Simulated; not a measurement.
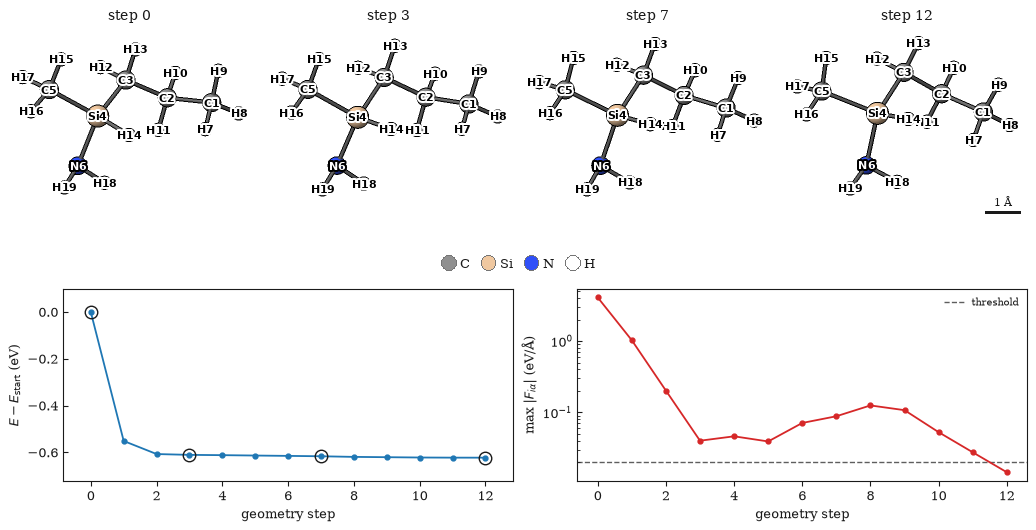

Frames of a relaxation of C4H13NSi, marked on the history of the run. The picture is a ball-and-stick view, seen at a tilt.

The run prepares the start of a later molecular dynamics calculation, from a guessed geometry.

Method: RKS B3LYP-D4/STO-3G.

The input:
```yaml
crystal:
  periodic: [false, false, false]
  atoms:
    - { symbol: C, position_ang: [1.4764, -1.8455, -1.0626] }
    - { symbol: C, position_ang: [1.4028, -0.2831, -1.1687] }
    - { symbol: C, position_ang: [0.882, 0.4085, 0.0973] }
    - { symbol: Si, position_ang: [-0.8387, 0.3098, 0.5131] }
    - { symbol: C, position_ang: [-1.3078, 1.1591, 2.0841] }
    - { symbol: "N", position_ang: [-1.8476, 0.9507, -0.7595] }
    - { symbol: H, position_ang: [0.4473, -2.2117, -0.9675] }
    - { symbol: H, position_ang: [1.9077, -2.208, -1.9887] }
    - { symbol: H, position_ang: [2.0316, -2.1162, -0.179] }
    - { symbol: H, position_ang: [2.4333, 0.06, -1.3423] }
    - { symbol: H, position_ang: [0.7938, 0.0245, -2.0106] }
    - { symbol: H, position_ang: [1.1822, 1.481, 0.0514] }
    - { symbol: H, position_ang: [1.4356, 0.0502, 0.9505] }
    - { symbol: H, position_ang: [-1.3498, -1.105, 0.625] }
    - { symbol: H, position_ang: [-0.7545, 0.7151, 2.9412] }
    - { symbol: H, position_ang: [-2.3692, 1.1264, 2.3568] }
    - { symbol: H, position_ang: [-1.0407, 2.2571, 2.048] }
    - { symbol: H, position_ang: [-1.693, 0.4146, -1.591] }
    - { symbol: H, position_ang: [-2.8333, 0.8081, -0.5411] }
basis:
  gaussian: { orbitals: STO-3G }
hamiltonian:
  xc: b3lyp
  dispersion: d4
relax:
  f_tol: 0.02
  max_steps: 40
scf:
  lower_state_search: "off"
```

Command:
```bash
dft run input.yaml --threads 1 --pin off --max-ram 2048MiB --backend cpu --events-out ev --progress --plain --runs-dir out
```

> Describe the path.

The largest move after the best rigid fit is that of H14, 0.52 Å. By element the largest moves are H 0.52 Å, N 0.34 Å, C 0.34 Å, Si 0.20 Å. Among the contacts that change: C3–Si4 1.773 → 1.885 Å, Si4–H14 1.508 → 1.455 Å, N6–H18 1.001 → 1.052 Å, Si4–N6 1.746 → 1.780 Å. Among the angles between lasting bonds that change: N6–Si4–H14 101.7° → 113.0°, H8–C1–H9 114.3° → 108.3°, C2–C3–Si4 119.9° → 114.4°. The energy falls by 0.622 eV in 12 geometry steps. Largest force component: 4.1 eV/Å at the start, 0.015 eV/Å at the end. Cost: 49 s on 1 thread of Arm Neoverse V1 (shared host), peak memory 0.12 GiB. From step 0 to 3: H14 moves most (0.20 Å), energy −0.610 eV. From step 3 to 7: H atoms move most (0.23 Å), energy −0.006 eV. From step 7 to 12: H18 moves most (0.33 Å), energy −0.006 eV.

```json
{"step": "0", "E − E(0), eV": "0.0000", "largest force component, eV/Å": "4.0799"}
{"step": "1", "E − E(0), eV": "-0.5508", "largest force component, eV/Å": "1.0252"}
{"step": "2", "E − E(0), eV": "-0.6066", "largest force component, eV/Å": "0.2020"}
{"step": "3", "E − E(0), eV": "-0.6101", "largest force component, eV/Å": "0.0401"}
{"step": "4", "E − E(0), eV": "-0.6114", "largest force component, eV/Å": "0.0462"}
{"step": "5", "E − E(0), eV": "-0.6130", "largest force component, eV/Å": "0.0392"}
{"step": "6", "E − E(0), eV": "-0.6145", "largest force component, eV/Å": "0.0712"}
{"step": "7", "E − E(0), eV": "-0.6161", "largest force component, eV/Å": "0.0883"}
{"step": "8", "E − E(0), eV": "-0.6188", "largest force component, eV/Å": "0.1253"}
{"step": "9", "E − E(0), eV": "-0.6201", "largest force component, eV/Å": "0.1075"}
{"step": "10", "E − E(0), eV": "-0.6214", "largest force component, eV/Å": "0.0528"}
{"step": "11", "E − E(0), eV": "-0.6220", "largest force component, eV/Å": "0.0276"}
{"step": "12", "E − E(0), eV": "-0.6221", "largest force component, eV/Å": "0.0145"}
```

Limits of the set-up: STO-3G is a minimal basis, so the numbers are rough.
